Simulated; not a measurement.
## AlH₃F₂: molecular dynamics (part 1 of 5)

- system: AlH₃F₂
- method: RKS CAM-B3LYP-D4/def2-SVP

It belongs to a series of runs on one base structure; here: dynamics from the highest image of the converged band. Figures and captions count atoms from 1; the log counts them from 0 in places.

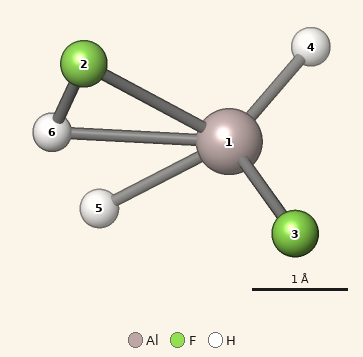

Fig. 1: The structure as given in the input (ball-and-stick view, seen at a tilt; atoms are numbered from 1 in the order of the input). Sticks mark near contacts. Bond lengths as drawn: Al–F 1.66 to 1.91 Å, Al–H 1.56 to 1.87 Å and F–H 1.06 Å.

### Input
```yaml
crystal:
  periodic: [false, false, false]
  atoms:
    - { symbol: Al, position_ang: [-0.017672, -0.335083, -0.087447] }
    - { symbol: F, position_ang: [0.047359, -0.074717, 1.806589] }
    - { symbol: F, position_ang: [1.451474, 0.141413, -0.693183] }
    - { symbol: H, position_ang: [-1.354014, 0.158171, -0.72771] }
    - { symbol: H, position_ang: [0.046785, -1.861343, 0.626889] }
    - { symbol: H, position_ang: [0.074468, -1.11194, 1.611063] }
basis:
  gaussian: { orbitals: def2-SVP }
hamiltonian:
  xc: cam_b3lyp
  dispersion: d4
md:
  timestep: 0.5
  n_steps: 200
  ensemble: nve
  temperature: 300.0
  initial_velocities: maxwell_boltzmann
  seed: 4822
```

Command:
```bash
dft run input.yaml --threads 1 --pin off --max-ram 2048MiB --backend cpu --events-out ev --progress --plain --runs-dir out
```

### Output
```
Engine: dft, aarch64-unknown-linux-gnu
Functional definition: CAM-B3LYP
  parameter alpha = 0.19
  parameter beta = 0.46
  parameter omega = 0.33/bohr
  parameter ac = 0.81
  exchange = (1 - alpha - beta)*b88_x + beta*b88_x_sr(omega) + alpha*exact_x + beta*exact_x_lr(omega)
  correlation = (1 - ac)*vwn5_c + ac*lyp_c
611 factors; integrals over basis functions are off by at most 3.6e-4 eV
205 factors; integrals over basis functions are off by at most 1.1e-6 eV
mean field evaluation 1: about -12070.9911 eV, gradient 4.1e1 eV
mean field evaluation 2: about -12068.9940 eV, gradient 5.7e1 eV
mean field evaluation 4: about -12073.7350 eV, gradient 1.5e0 eV
mean field evaluation 8: about -12073.7472 eV, gradient 2.2e-2 eV
mean field -12073.74720305 eV, -443.7020258322 hartree, gradient 3.0e-5 eV, S^2 0.000000; 0 other end points of the search recorded, 0 dependent functions left out
the calculation of the forces begins
reference -12073.74731081 eV, -443.7020297925 hartree; 17, 17 occupied and 44, 44 virtual orbitals, 611 factors
md step     0: t =     0.00 fs  T =   300.0 K  F+E_penalty+E_count = -12073.79965561 eV  E_kin = 0.155112 eV  conserved = -12073.64454361 eV  (23 SCF iters)
these checks for a lower state are left out or cut short: starts, cluster_reference, orbital_swaps, neighbouring_geometries, increment
611 factors; integrals over basis functions are off by at most 3.5e-4 eV
205 factors; integrals over basis functions are off by at most 1.2e-6 eV
mean field evaluation 16: about -12073.7359 eV, gradient 2.1e-3 eV
mean field -12073.74448132 eV, -443.7019258107 hartree, gradient 7.9e-5 eV, S^2 0.000000; 0 other end points of the search recorded, 0 dependent functions left out
the calculation of the forces begins
reference -12073.74458905 eV, -443.7019297694 hartree; 17, 17 occupied and 44, 44 virtual orbitals, 611 factors
md step     1: t =     0.50 fs  T =   294.7 K  F+E_penalty+E_count = -12073.79687823 eV  E_kin = 0.152355 eV  conserved = -12073.64452333 eV  (25 SCF iters)
[... from here on the SCF iterations and repeated set-up lines of each step are left out, up to the last step ...]
md step     2: t =     1.00 fs  T =   279.9 K  F+E_penalty+E_count = -12073.78917748 eV  E_kin = 0.144721 eV  conserved = -12073.64445651 eV  (25 SCF iters)
md step     3: t =     1.50 fs  T =   257.8 K  F+E_penalty+E_count = -12073.77764167 eV  E_kin = 0.133289 eV  conserved = -12073.64435224 eV  (25 SCF iters)
md step     4: t =     2.00 fs  T =   231.6 K  F+E_penalty+E_count = -12073.76394951 eV  E_kin = 0.119723 eV  conserved = -12073.64422610 eV  (25 SCF iters)
md step     5: t =     2.50 fs  T =   205.0 K  F+E_penalty+E_count = -12073.75011724 eV  E_kin = 0.106018 eV  conserved = -12073.64409942 eV  (25 SCF iters)
md step     6: t =     3.00 fs  T =   182.1 K  F+E_penalty+E_count = -12073.73815891 eV  E_kin = 0.094163 eV  conserved = -12073.64399589 eV  (25 SCF iters)
md step     7: t =     3.50 fs  T =   165.9 K  F+E_penalty+E_count = -12073.72971470 eV  E_kin = 0.085779 eV  conserved = -12073.64393571 eV  (22 SCF iters)
md step     8: t =     4.00 fs  T =   158.2 K  F+E_penalty+E_count = -12073.72573816 eV  E_kin = 0.081809 eV  conserved = -12073.64392915 eV  (22 SCF iters)
md step     9: t =     4.50 fs  T =   159.3 K  F+E_penalty+E_count = -12073.72633800 eV  E_kin = 0.082365 eV  conserved = -12073.64397308 eV  (22 SCF iters)
md step    10: t =     5.00 fs  T =   167.8 K  F+E_penalty+E_count = -12073.73082595 eV  E_kin = 0.086773 eV  conserved = -12073.64405264 eV  (21 SCF iters)
md step    11: t =     5.50 fs  T =   181.4 K  F+E_penalty+E_count = -12073.73794595 eV  E_kin = 0.093799 eV  conserved = -12073.64414711 eV  (25 SCF iters)
md step    12: t =     6.00 fs  T =   197.2 K  F+E_penalty+E_count = -12073.74619640 eV  E_kin = 0.101959 eV  conserved = -12073.64423693 eV  (25 SCF iters)
md step    13: t =     6.50 fs  T =   212.4 K  F+E_penalty+E_count = -12073.75413975 eV  E_kin = 0.109831 eV  conserved = -12073.64430837 eV  (25 SCF iters)
md step    14: t =     7.00 fs  T =   224.9 K  F+E_penalty+E_count = -12073.76062553 eV  E_kin = 0.116271 eV  conserved = -12073.64435483 eV  (25 SCF iters)
md step    15: t =     7.50 fs  T =   233.1 K  F+E_penalty+E_count = -12073.76490431 eV  E_kin = 0.120529 eV  conserved = -12073.64437534 eV  (25 SCF iters)
md step    16: t =     8.00 fs  T =   236.5 K  F+E_penalty+E_count = -12073.76665231 eV  E_kin = 0.122280 eV  conserved = -12073.64437186 eV  (24 SCF iters)
md step    17: t =     8.50 fs  T =   235.2 K  F+E_penalty+E_count = -12073.76594341 eV  E_kin = 0.121596 eV  conserved = -12073.64434745 eV  (25 SCF iters)
md step    18: t =     9.00 fs  T =   229.9 K  F+E_penalty+E_count = -12073.76319859 eV  E_kin = 0.118893 eV  conserved = -12073.64430543 eV  (25 SCF iters)
md step    19: t =     9.50 fs  T =   222.2 K  F+E_penalty+E_count = -12073.75912566 eV  E_kin = 0.114875 eV  conserved = -12073.64425063 eV  (24 SCF iters)
md step    20: t =    10.00 fs  T =   213.6 K  F+E_penalty+E_count = -12073.75463801 eV  E_kin = 0.110448 eV  conserved = -12073.64418958 eV  (25 SCF iters)
md step    21: t =    10.50 fs  T =   206.2 K  F+E_penalty+E_count = -12073.75073735 eV  E_kin = 0.106604 eV  conserved = -12073.64413355 eV  (25 SCF iters)
md step    22: t =    11.00 fs  T =   201.6 K  F+E_penalty+E_count = -12073.74833720 eV  E_kin = 0.104241 eV  conserved = -12073.64409652 eV  (25 SCF iters)
md step    23: t =    11.50 fs  T =   201.0 K  F+E_penalty+E_count = -12073.74804418 eV  E_kin = 0.103950 eV  conserved = -12073.64409467 eV  (24 SCF iters)
md step    24: t =    12.00 fs  T =   204.6 K  F+E_penalty+E_count = -12073.74993927 eV  E_kin = 0.105803 eV  conserved = -12073.64413583 eV  (24 SCF iters)
md step    25: t =    12.50 fs  T =   211.3 K  F+E_penalty+E_count = -12073.75347586 eV  E_kin = 0.109263 eV  conserved = -12073.64421289 eV  (24 SCF iters)
md step    26: t =    13.00 fs  T =   219.2 K  F+E_penalty+E_count = -12073.75761308 eV  E_kin = 0.113316 eV  conserved = -12073.64429730 eV  (25 SCF iters)
md step    27: t =    13.50 fs  T =   226.1 K  F+E_penalty+E_count = -12073.76126032 eV  E_kin = 0.116916 eV  conserved = -12073.64434428 eV  (25 SCF iters)
md step    28: t =    14.00 fs  T =   231.4 K  F+E_penalty+E_count = -12073.76393356 eV  E_kin = 0.119618 eV  conserved = -12073.64431573 eV  (25 SCF iters)
md step    29: t =    14.50 fs  T =   236.1 K  F+E_penalty+E_count = -12073.76627119 eV  E_kin = 0.122056 eV  conserved = -12073.64421493 eV  (25 SCF iters)
md step    30: t =    15.00 fs  T =   243.3 K  F+E_penalty+E_count = -12073.76991481 eV  E_kin = 0.125809 eV  conserved = -12073.64410581 eV  (25 SCF iters)
md step    31: t =    15.50 fs  T =   256.1 K  F+E_penalty+E_count = -12073.77651784 eV  E_kin = 0.132435 eV  conserved = -12073.64408243 eV  (25 SCF iters)
md step    32: t =    16.00 fs  T =   274.9 K  F+E_penalty+E_count = -12073.78634856 eV  E_kin = 0.142148 eV  conserved = -12073.64420054 eV  (25 SCF iters)
md step    33: t =    16.50 fs  T =   296.1 K  F+E_penalty+E_count = -12073.79751194 eV  E_kin = 0.153090 eV  conserved = -12073.64442218 eV  (25 SCF iters)
md step    34: t =    17.00 fs  T =   313.1 K  F+E_penalty+E_count = -12073.80654317 eV  E_kin = 0.161905 eV  conserved = -12073.64463820 eV  (25 SCF iters)
md step    35: t =    17.50 fs  T =   319.7 K  F+E_penalty+E_count = -12073.81005479 eV  E_kin = 0.165312 eV  conserved = -12073.64474250 eV  (25 SCF iters)
md step    36: t =    18.00 fs  T =   312.7 K  F+E_penalty+E_count = -12073.80635461 eV  E_kin = 0.161662 eV  conserved = -12073.64469248 eV  (25 SCF iters)
md step    37: t =    18.50 fs  T =   293.3 K  F+E_penalty+E_count = -12073.79613901 eV  E_kin = 0.151625 eV  conserved = -12073.64451441 eV  (25 SCF iters)
md step    38: t =    19.00 fs  T =   266.6 K  F+E_penalty+E_count = -12073.78213224 eV  E_kin = 0.137859 eV  conserved = -12073.64427360 eV  (25 SCF iters)
md step    39: t =    19.50 fs  T =   239.9 K  F+E_penalty+E_count = -12073.76808947 eV  E_kin = 0.124048 eV  conserved = -12073.64404180 eV  (24 SCF iters)
md step    40: t =    20.00 fs  T =   220.1 K  F+E_penalty+E_count = -12073.75766061 eV  E_kin = 0.113782 eV  conserved = -12073.64387849 eV  (25 SCF iters)
md step    41: t =    20.50 fs  T =   212.0 K  F+E_penalty+E_count = -12073.75342658 eV  E_kin = 0.109602 eV  conserved = -12073.64382435 eV  (25 SCF iters)
md step    42: t =    21.00 fs  T =   217.3 K  F+E_penalty+E_count = -12073.75623931 eV  E_kin = 0.112341 eV  conserved = -12073.64389848 eV  (25 SCF iters)
md step    43: t =    21.50 fs  T =   233.7 K  F+E_penalty+E_count = -12073.76493114 eV  E_kin = 0.120839 eV  conserved = -12073.64409208 eV  (25 SCF iters)
md step    44: t =    22.00 fs  T =   255.6 K  F+E_penalty+E_count = -12073.77649532 eV  E_kin = 0.132137 eV  conserved = -12073.64435818 eV  (24 SCF iters)
md step    45: t =    22.50 fs  T =   275.2 K  F+E_penalty+E_count = -12073.78688275 eV  E_kin = 0.142278 eV  conserved = -12073.64460498 eV  (24 SCF iters)
md step    46: t =    23.00 fs  T =   285.8 K  F+E_penalty+E_count = -12073.79247155 eV  E_kin = 0.147759 eV  conserved = -12073.64471269 eV  (25 SCF iters)
md step    47: t =    23.50 fs  T =   284.9 K  F+E_penalty+E_count = -12073.79188159 eV  E_kin = 0.147286 eV  conserved = -12073.64459592 eV  (25 SCF iters)
md step    48: t =    24.00 fs  T =   276.3 K  F+E_penalty+E_count = -12073.78715656 eV  E_kin = 0.142862 eV  conserved = -12073.64429484 eV  (25 SCF iters)
md step    49: t =    24.50 fs  T =   268.8 K  F+E_penalty+E_count = -12073.78301246 eV  E_kin = 0.139006 eV  conserved = -12073.64400682 eV  (25 SCF iters)
md step    50: t =    25.00 fs  T =   270.5 K  F+E_penalty+E_count = -12073.78382391 eV  E_kin = 0.139858 eV  conserved = -12073.64396588 eV  (25 SCF iters)
md step    51: t =    25.50 fs  T =   282.3 K  F+E_penalty+E_count = -12073.79020095 eV  E_kin = 0.145967 eV  conserved = -12073.64423378 eV  (24 SCF iters)
md step    52: t =    26.00 fs  T =   296.9 K  F+E_penalty+E_count = -12073.79811608 eV  E_kin = 0.153484 eV  conserved = -12073.64463188 eV  (25 SCF iters)
md step    53: t =    26.50 fs  T =   302.9 K  F+E_penalty+E_count = -12073.80153013 eV  E_kin = 0.156632 eV  conserved = -12073.64489836 eV  (25 SCF iters)
md step    54: t =    27.00 fs  T =   292.8 K  F+E_penalty+E_count = -12073.79629639 eV  E_kin = 0.151407 eV  conserved = -12073.64488920 eV  (25 SCF iters)
md step    55: t =    27.50 fs  T =   266.5 K  F+E_penalty+E_count = -12073.78242815 eV  E_kin = 0.137794 eV  conserved = -12073.64463385 eV  (25 SCF iters)
md step    56: t =    28.00 fs  T =   231.1 K  F+E_penalty+E_count = -12073.76377470 eV  E_kin = 0.119511 eV  conserved = -12073.64426383 eV  (25 SCF iters)
md step    57: t =    28.50 fs  T =   197.5 K  F+E_penalty+E_count = -12073.74605342 eV  E_kin = 0.102129 eV  conserved = -12073.64392478 eV  (25 SCF iters)
md step    58: t =    29.00 fs  T =   175.7 K  F+E_penalty+E_count = -12073.73457837 eV  E_kin = 0.090855 eV  conserved = -12073.64372382 eV  (25 SCF iters)
md step    59: t =    29.50 fs  T =   171.7 K  F+E_penalty+E_count = -12073.73251836 eV  E_kin = 0.088800 eV  conserved = -12073.64371804 eV  (24 SCF iters)
md step    60: t =    30.00 fs  T =   185.8 K  F+E_penalty+E_count = -12073.73995983 eV  E_kin = 0.096048 eV  conserved = -12073.64391225 eV  (25 SCF iters)
md step    61: t =    30.50 fs  T =   211.9 K  F+E_penalty+E_count = -12073.75384160 eV  E_kin = 0.109586 eV  conserved = -12073.64425519 eV  (25 SCF iters)
md step    62: t =    31.00 fs  T =   240.2 K  F+E_penalty+E_count = -12073.76882052 eV  E_kin = 0.124186 eV  conserved = -12073.64463430 eV  (25 SCF iters)
md step    63: t =    31.50 fs  T =   259.6 K  F+E_penalty+E_count = -12073.77910178 eV  E_kin = 0.134213 eV  conserved = -12073.64488910 eV  (25 SCF iters)
md step    64: t =    32.00 fs  T =   263.2 K  F+E_penalty+E_count = -12073.78094951 eV  E_kin = 0.136080 eV  conserved = -12073.64486974 eV  (25 SCF iters)
md step    65: t =    32.50 fs  T =   252.1 K  F+E_penalty+E_count = -12073.77487934 eV  E_kin = 0.130326 eV  conserved = -12073.64455373 eV  (25 SCF iters)
md step    66: t =    33.00 fs  T =   235.4 K  F+E_penalty+E_count = -12073.76583144 eV  E_kin = 0.121703 eV  conserved = -12073.64412846 eV  (25 SCF iters)
md step    67: t =    33.50 fs  T =   225.0 K  F+E_penalty+E_count = -12073.76023623 eV  E_kin = 0.116331 eV  conserved = -12073.64390506 eV  (25 SCF iters)
md step    68: t =    34.00 fs  T =   227.0 K  F+E_penalty+E_count = -12073.76141254 eV  E_kin = 0.117356 eV  conserved = -12073.64405629 eV  (24 SCF iters)
md step    69: t =    34.50 fs  T =   237.1 K  F+E_penalty+E_count = -12073.76705849 eV  E_kin = 0.122609 eV  conserved = -12073.64444978 eV  (25 SCF iters)
md step    70: t =    35.00 fs  T =   244.5 K  F+E_penalty+E_count = -12073.77117359 eV  E_kin = 0.126391 eV  conserved = -12073.64478229 eV  (25 SCF iters)
md step    71: t =    35.50 fs  T =   239.2 K  F+E_penalty+E_count = -12073.76854526 eV  E_kin = 0.123701 eV  conserved = -12073.64484393 eV  (25 SCF iters)
md step    72: t =    36.00 fs  T =   219.3 K  F+E_penalty+E_count = -12073.75799864 eV  E_kin = 0.113366 eV  conserved = -12073.64463257 eV  (25 SCF iters)
md step    73: t =    36.50 fs  T =   190.2 K  F+E_penalty+E_count = -12073.74259869 eV  E_kin = 0.098316 eV  conserved = -12073.64428315 eV  (25 SCF iters)
md step    74: t =    37.00 fs  T =   161.9 K  F+E_penalty+E_count = -12073.72767964 eV  E_kin = 0.083727 eV  conserved = -12073.64395313 eV  (25 SCF iters)
md step    75: t =    37.50 fs  T =   144.3 K  F+E_penalty+E_count = -12073.71838886 eV  E_kin = 0.074632 eV  conserved = -12073.64375718 eV  (25 SCF iters)
md step    76: t =    38.00 fs  T =   143.2 K  F+E_penalty+E_count = -12073.71781515 eV  E_kin = 0.074062 eV  conserved = -12073.64375298 eV  (22 SCF iters)
md step    77: t =    38.50 fs  T =   158.7 K  F+E_penalty+E_count = -12073.72602188 eV  E_kin = 0.082078 eV  conserved = -12073.64394402 eV  (25 SCF iters)
md step    78: t =    39.00 fs  T =   185.1 K  F+E_penalty+E_count = -12073.73999392 eV  E_kin = 0.095716 eV  conserved = -12073.64427838 eV  (25 SCF iters)
md step    79: t =    39.50 fs  T =   212.5 K  F+E_penalty+E_count = -12073.75452060 eV  E_kin = 0.109878 eV  conserved = -12073.64464266 eV  (24 SCF iters)
md step    80: t =    40.00 fs  T =   230.5 K  F+E_penalty+E_count = -12073.76405568 eV  E_kin = 0.119183 eV  conserved = -12073.64487307 eV  (24 SCF iters)
md step    81: t =    40.50 fs  T =   233.0 K  F+E_penalty+E_count = -12073.76527752 eV  E_kin = 0.120456 eV  conserved = -12073.64482120 eV  (24 SCF iters)
md step    82: t =    41.00 fs  T =   222.0 K  F+E_penalty+E_count = -12073.75925917 eV  E_kin = 0.114781 eV  conserved = -12073.64447786 eV  (24 SCF iters)
md step    83: t =    41.50 fs  T =   207.6 K  F+E_penalty+E_count = -12073.75141208 eV  E_kin = 0.107352 eV  conserved = -12073.64405960 eV  (25 SCF iters)
md step    84: t =    42.00 fs  T =   201.6 K  F+E_penalty+E_count = -12073.74811671 eV  E_kin = 0.104222 eV  conserved = -12073.64389498 eV  (25 SCF iters)
md step    85: t =    42.50 fs  T =   208.4 K  F+E_penalty+E_count = -12073.75186618 eV  E_kin = 0.107732 eV  conserved = -12073.64413389 eV  (25 SCF iters)
md step    86: t =    43.00 fs  T =   221.5 K  F+E_penalty+E_count = -12073.75909583 eV  E_kin = 0.114504 eV  conserved = -12073.64459171 eV  (25 SCF iters)
md step    87: t =    43.50 fs  T =   228.1 K  F+E_penalty+E_count = -12073.76287219 eV  E_kin = 0.117943 eV  conserved = -12073.64492883 eV  (25 SCF iters)
md step    88: t =    44.00 fs  T =   218.5 K  F+E_penalty+E_count = -12073.75792243 eV  E_kin = 0.112981 eV  conserved = -12073.64494108 eV  (25 SCF iters)
md step    89: t =    44.50 fs  T =   191.8 K  F+E_penalty+E_count = -12073.74382829 eV  E_kin = 0.099171 eV  conserved = -12073.64465750 eV  (25 SCF iters)
md step    90: t =    45.00 fs  T =   155.8 K  F+E_penalty+E_count = -12073.72477520 eV  E_kin = 0.080531 eV  conserved = -12073.64424373 eV  (25 SCF iters)
md step    91: t =    45.50 fs  T =   122.3 K  F+E_penalty+E_count = -12073.70709714 eV  E_kin = 0.063218 eV  conserved = -12073.64387899 eV  (25 SCF iters)
md step    92: t =    46.00 fs  T =   102.1 K  F+E_penalty+E_count = -12073.69648115 eV  E_kin = 0.052794 eV  conserved = -12073.64368723 eV  (22 SCF iters)
md step    93: t =    46.50 fs  T =   101.0 K  F+E_penalty+E_count = -12073.69594362 eV  E_kin = 0.052219 eV  conserved = -12073.64372467 eV  (22 SCF iters)
md step    94: t =    47.00 fs  T =   117.8 K  F+E_penalty+E_count = -12073.70489231 eV  E_kin = 0.060911 eV  conserved = -12073.64398149 eV  (25 SCF iters)
md step    95: t =    47.50 fs  T =   144.9 K  F+E_penalty+E_count = -12073.71929546 eV  E_kin = 0.074915 eV  conserved = -12073.64438007 eV  (25 SCF iters)
md step    96: t =    48.00 fs  T =   170.6 K  F+E_penalty+E_count = -12073.73297425 eV  E_kin = 0.088200 eV  conserved = -12073.64477443 eV  (25 SCF iters)
md step    97: t =    48.50 fs  T =   183.7 K  F+E_penalty+E_count = -12073.73996400 eV  E_kin = 0.094989 eV  conserved = -12073.64497490 eV  (25 SCF iters)
md step    98: t =    49.00 fs  T =   179.1 K  F+E_penalty+E_count = -12073.73742619 eV  E_kin = 0.092585 eV  conserved = -12073.64484144 eV  (25 SCF iters)
md step    99: t =    49.50 fs  T =   161.0 K  F+E_penalty+E_count = -12073.72765324 eV  E_kin = 0.083235 eV  conserved = -12073.64441806 eV  (24 SCF iters)
md step   100: t =    50.00 fs  T =   141.6 K  F+E_penalty+E_count = -12073.71719988 eV  E_kin = 0.073215 eV  conserved = -12073.64398522 eV  (25 SCF iters)
md step   101: t =    50.50 fs  T =   132.9 K  F+E_penalty+E_count = -12073.71259668 eV  E_kin = 0.068721 eV  conserved = -12073.64387595 eV  (25 SCF iters)
md step   102: t =    51.00 fs  T =   137.9 K  F+E_penalty+E_count = -12073.71545820 eV  E_kin = 0.071290 eV  conserved = -12073.64416803 eV  (25 SCF iters)
md step   103: t =    51.50 fs  T =   148.4 K  F+E_penalty+E_count = -12073.72135270 eV  E_kin = 0.076744 eV  conserved = -12073.64460855 eV  (25 SCF iters)
md step   104: t =    52.00 fs  T =   152.1 K  F+E_penalty+E_count = -12073.72348533 eV  E_kin = 0.078618 eV  conserved = -12073.64486748 eV  (25 SCF iters)
md step   105: t =    52.50 fs  T =   140.9 K  F+E_penalty+E_count = -12073.71764173 eV  E_kin = 0.072839 eV  conserved = -12073.64480308 eV  (25 SCF iters)
md step   106: t =    53.00 fs  T =   116.1 K  F+E_penalty+E_count = -12073.70450265 eV  E_kin = 0.060010 eV  conserved = -12073.64449302 eV  (25 SCF iters)
md step   107: t =    53.50 fs  T =    86.1 K  F+E_penalty+E_count = -12073.68864657 eV  E_kin = 0.044535 eV  conserved = -12073.64411126 eV  (25 SCF iters)
md step   108: t =    54.00 fs  T =    62.1 K  F+E_penalty+E_count = -12073.67592937 eV  E_kin = 0.032114 eV  conserved = -12073.64381509 eV  (25 SCF iters)
md step   109: t =    54.50 fs  T =    52.8 K  F+E_penalty+E_count = -12073.67097953 eV  E_kin = 0.027279 eV  conserved = -12073.64370031 eV  (22 SCF iters)
md step   110: t =    55.00 fs  T =    61.5 K  F+E_penalty+E_count = -12073.67560615 eV  E_kin = 0.031807 eV  conserved = -12073.64379944 eV  (22 SCF iters)
md step   111: t =    55.50 fs  T =    85.4 K  F+E_penalty+E_count = -12073.68824696 eV  E_kin = 0.044161 eV  conserved = -12073.64408553 eV  (25 SCF iters)
md step   112: t =    56.00 fs  T =   116.0 K  F+E_penalty+E_count = -12073.70442930 eV  E_kin = 0.059961 eV  conserved = -12073.64446799 eV  (25 SCF iters)
```

Cost: the CAM-B3LYP-D4/def2-SVP dynamics run behind this (6 atoms in its input) took 4.9 min of wall time on one thread of Arm Neoverse V1, with a peak memory of 0.12 GiB. The host was shared, so the time is rough. The program was a development build.
